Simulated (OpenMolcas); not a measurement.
# BN2H4 (SMILES N[B]N): levels of theory compared

Wanted: a comparison of 6 runs (UHF/3-21G, UHF/def2-SVP, UB3LYP/6-31G*, U-r2SCAN/cc-pVDZ, ROCCSD(T)/3-21G) of BN2H4. 

The calculation is run with OpenMolcas 26.06.

5 further runs of the same task are left out: 1 that didn't finish, 4 set aside as unsound or not needed.

## Step 1: The system as given

The species is BN2H4 (7 atoms), meant as a doublet with charge 0. As SMILES, `N[B]N`. The coordinates come from a GFN2-xTB relaxation. This is one conformer, not always the lowest.

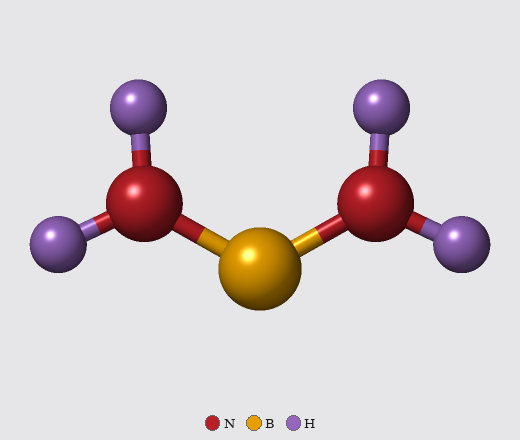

Viewed from a chosen angle; nitrogen red, boron amber, hydrogen purple.

## Step 2: Energy and forces at UHF/3-21G (run 1)

File job.input:

```
>>> EXPORT MOLCAS_PRINT=2

&gateway
  baslib=$CurrDir
  coord
  7
  angstrom
  N       -0.992550       0.095140      -0.701790
  B       -0.021000      -0.743120      -0.143210
  N        0.988920      -0.226540       0.676460
  H       -1.741610      -0.210110      -1.296710
  H       -1.015210       1.096590      -0.544920
  H        1.067340       0.758830       0.902300
  H        1.714100      -0.770790       1.107850
  basis=3-21G
  group=NoSym

&seward

&scf
  uhf
  spin=2
  thresholds=1e-10 1e-07 1e-07 1e-05
  prorbitals=1 2

&alaska
```

The basis set 3-21G is read from a file made from the Basis Set Exchange's data (not shown).

Command:

```sh
export MOLCAS_MEM=1860
pymolcas job.input > job.log
```

The log of the run:

```text
--- Start Module: gateway ---
[...]
--- Stop Module: gateway /rc=_RC_ALL_IS_WELL_ ---
[...]
      Basis functions           35
[...]
--- Start Module: scf ---
[...]
       Convergence after  14 Iterations
[...]
::    Total SCF energy                               -135.1878114646
[...]
      Total spin, S                                     0.5022802804
[...]
      Total electronic charge=   23.000000
      Total            charge=   -0.000000
[...]
      Dipole Moment (debye):
      Origin of the operator (angstrom)=   -0.0060   -0.2123   -0.0409
                   X=  4.4927E-02               Y=  1.6028E+00               Z=  3.0904E-01           Total=  1.6329E+00
      Quadrupole Moment (debye*angstrom):
[...]
--- Stop Module: scf /rc=_RC_ALL_IS_WELL_ ---
[...]
--- Start Module: alaska ---
[...]
 *              Molecular gradients               *
 **************************************************
  Irreducible representation: a
 ------------------------------------------------------------------------------------------
                              X                       Y                       Z
 ------------------------------------------------------------------------------------------
  N1                2.41230482697512E-02   -1.59786329329372E-02    1.46885671638728E-02
  B2                9.75427785396554E-05    4.54457136541642E-03    8.57706743079056E-04
  N3               -2.47684798206658E-02   -8.12646226806457E-03   -1.93201404490999E-02
  H4               -5.21889542999165E-03    1.79006644821667E-03   -3.47148908198025E-03
  H5               -2.13576879086247E-03    9.19792601663794E-03    5.61882829867022E-05
  H6                2.61414645669744E-03    8.45899537631034E-03    3.33680818278559E-03
  H7                5.28840653652995E-03    1.13535994421987E-04    3.85235915834548E-03
 ------------------------------------------------------------------------------------------
--- Stop Module: alaska /rc=_RC_ALL_IS_WELL_ ---
[...]
```

Wall time 3.3 s (1 thread of Arm Neoverse V1, shared host); peak memory 0.37 GiB.

## Step 3: Energy and forces at UHF/def2-SVP (run 2)

File test.inp:

```
&gateway
 baslib
 $CurrDir
 coord
 7
 bohr
 N     -1.87564766     0.17978854    -1.32619090
 B     -0.03968425    -1.40429328    -0.27062768
 N      1.86878796    -0.42809856     1.27832413
 H     -3.29116592    -0.39705036    -2.45042676
 H     -1.91846886     2.07225477    -1.02974956
 H      2.01698028     1.43398088     1.70509988
 H      3.23917955    -1.45658200     2.09353309
 basis
 def2-SVP
 group
 NoSym

&seward

&scf
 uhf
 spin
 2
 thresholds
 1e-10 1e-07 1e-07 1e-05
 prorbitals
 1 2

&alaska
```

The basis set def2-SVP is read from a file made from the Basis Set Exchange's data (not shown).

Command:

```sh
export MOLCAS_MEM=1860
pymolcas test.inp > test.log
```

The log of the run:

```text
--- Start Module: gateway ---
[...]
--- Stop Module: gateway /rc=_RC_ALL_IS_WELL_ ---
[...]
      Basis functions           62
[...]
--- Start Module: scf ---
[...]
       Convergence after  15 Iterations
[...]
::    Total SCF energy                               -135.8343175869
[...]
      Total spin, S                                     0.5021183545
[...]
      Total electronic charge=   23.000000
      Total            charge=   -0.000000
[...]
      Dipole Moment (debye):
      Origin of the operator (angstrom)=   -0.0060   -0.2123   -0.0409
                   X=  4.6277E-02               Y=  1.6483E+00               Z=  3.1776E-01           Total=  1.6793E+00
      Quadrupole Moment (debye*angstrom):
[...]
--- Stop Module: scf /rc=_RC_ALL_IS_WELL_ ---
[...]
--- Start Module: alaska ---
[...]
 *              Molecular gradients               *
 **************************************************
  Irreducible representation: a
 ------------------------------------------------------------------------------------------
                              X                       Y                       Z
 ------------------------------------------------------------------------------------------
  N1                1.60147926497256E-02   -1.00568394409994E-02    9.84780078618863E-03
  B2               -2.28355622604148E-04   -7.11509536490240E-03   -1.38806015999116E-03
  N3               -1.64053997772768E-02   -4.87700436621363E-03   -1.27097783608798E-02
  H4               -6.09018218875246E-03    3.97918227318161E-04   -4.34466398515143E-03
  H5               -1.75880204402035E-03    1.19194399185227E-02    7.96625187447553E-04
  H6                2.39632522785838E-03    1.12813570512031E-02    3.66453310464609E-03
  H7                6.07162175509179E-03   -1.54977602492234E-03    4.13354342773142E-03
 ------------------------------------------------------------------------------------------
--- Stop Module: alaska /rc=_RC_ALL_IS_WELL_ ---
[...]
```

It took 4.2 s on 1 thread of Arm Neoverse V1, shared host; peak memory 0.4 GiB.

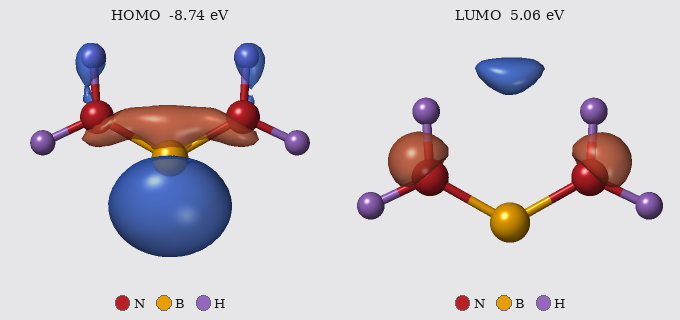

Frontier orbitals of this run (spin up), surfaces at ±0.2 Å^-3/2.

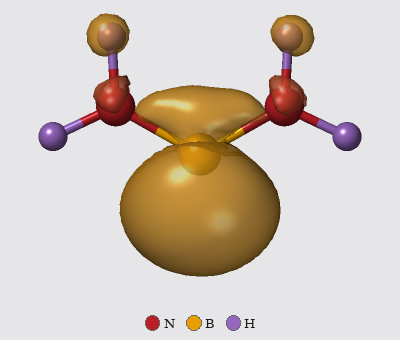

Spin density, surfaces at ±0.03 e/Å³.

Runs 3 to 5 aren't shown in full; the table further down has their settings and results.

## Step 4: A single-point energy at ROCCSD(T)/3-21G (run 6)

File run.inp:

```
&gateway
 baslib=$CurrDir
 coord
 7
 bohr
 N     -1.87564766     0.17978854    -1.32619090
 B     -0.03968425    -1.40429328    -0.27062768
 N      1.86878796    -0.42809856     1.27832413
 H     -3.29116592    -0.39705036    -2.45042676
 H     -1.91846886     2.07225477    -1.02974956
 H      2.01698028     1.43398088     1.70509988
 H      3.23917955    -1.45658200     2.09353309
 basis=3-21G
 group=NoSym

&seward

&scf
 uhf
 spin=2
 thresholds=1e-10 1e-07 1e-07 1e-05
 prorbitals=1 1

&rasscf
 fileorb=$Project.UnaOrb
 spin=2
 nactel=1 0 0
 inactive=11
 ras2=1
 outorbitals=Canonical
 orblisting=Nothing

&motra
 jobiph
 frozen=3

&ccsdt
 cct
 triples=3
 iterations=80
 accuracy=1e-08
 extrapolation=5 4
```

The basis set 3-21G is read from a file made from the Basis Set Exchange's data (not shown).

Command:

```sh
export MOLCAS_MEM=1860
pymolcas run.inp > run.log
```

The log of the run:

```text
--- Start Module: gateway ---
[...]
--- Stop Module: gateway /rc=_RC_ALL_IS_WELL_ ---
[...]
      Basis functions           35
[...]
       Convergence after  14 Iterations
[...]
::    Total SCF energy                               -135.1878114643
[...]
      Total spin, S                                     0.5022802804
[...]
      Number of active orbitals                  1
[...]
      Spin quantum number                      0.5
[...]
      Active orbitals                            1
[...]
      Number of CSFs                             1
[...]
      Number of root(s) required                 1
[...]
      Convergence after  6 iterations
[...]
      printout of CI-coefficients larger than  0.05 for root  1
      energy=    -135.186859
      conf/sym  1     Coeff  Weight
             1  u   1.00000 1.00000
      Natural orbitals and occupation numbers for root  1
      sym 1:   1.000000
      ************************************************************************************************************************
      *                                                    Final results                                                     *
[...]
::    RASSCF root number  1 Total energy:   -135.18685938
[...]
      Total electronic charge=   23.000000
      Total            charge=   -0.000000
[...]
      Dipole Moment (debye):
      Origin of the operator (angstrom)=   -0.0060   -0.2123   -0.0409
                   X=  4.5092E-02               Y=  1.6086E+00               Z=  3.1015E-01           Total=  1.6388E+00
      Quadrupole Moment (debye*angstrom):
[...]
--- Start Module: motra ---
[...]
      *** WARNING: Default frozen orbitals is overwritten by user input.
      *** Default values:   3
[...]
--- Stop Module: motra /rc=_RC_ALL_IS_WELL_ ---
--- Start Module: ccsdt ---
[...]
      Convergence after                    16  Iterations
      Total energy (diff) :    -135.45902024      -0.00000000
[...]
 METHOD                       : CCSD+T(CCSD)+<T3(1)WT1>+<T3(1)UT2> = CCSD(T)
[...]
       CCSD     =      -135.4590202413893
[...]
--- Stop Module: ccsdt /rc=_RC_ALL_IS_WELL_ ---
[...]
```

Wall time 3.9 s (1 thread of Arm Neoverse V1, shared host); peak memory 0.37 GiB.

## Step 5: Overview of the runs

```
run                                  level  integral approximation  symmetry  energy (Eh)  dipole moment (D)  HOMO energy (eV)  LUMO energy (eV)  wall time
  1                              UHF/3-21G                    none      none  -135.187811               1.63             -8.46              4.33      3.3 s
  2                           UHF/def2-SVP                    none      none  -135.834318               1.68             -8.74              3.38      4.2 s
  3  UHF/def2-SVP (Cholesky decomposition)               CD medium      Full  -135.834316                  –             -8.74              3.38      3.9 s
  4    UB3LYP/6-31G* (spherical functions)                    none      none  -136.753765               1.61             -4.70             -0.40       24 s
  5                       U-r2SCAN/cc-pVDZ                    none      none  -136.695665               1.80             -4.37             -0.85       44 s
  6                        ROCCSD(T)/3-21G                    none      none  -135.465583                  –                 –                 –      3.9 s
```

## Step 6: Summary of results

| quantity | value |
| --- | --- |
| run 6: total energy | -135.46558 Eh |
| run 6: (T) correction | -6.56 mEh |

**Reading.** Over runs 1, 2, 4, 5 the dipole moment (its size) runs from 1.61 D (UB3LYP/6-31G*) to 1.80 D (U-r2SCAN/cc-pVDZ). The two ends differ in method and basis. Totals of different functionals can't be ranked against each other. All runs together took 83 s, the longest 44 s.
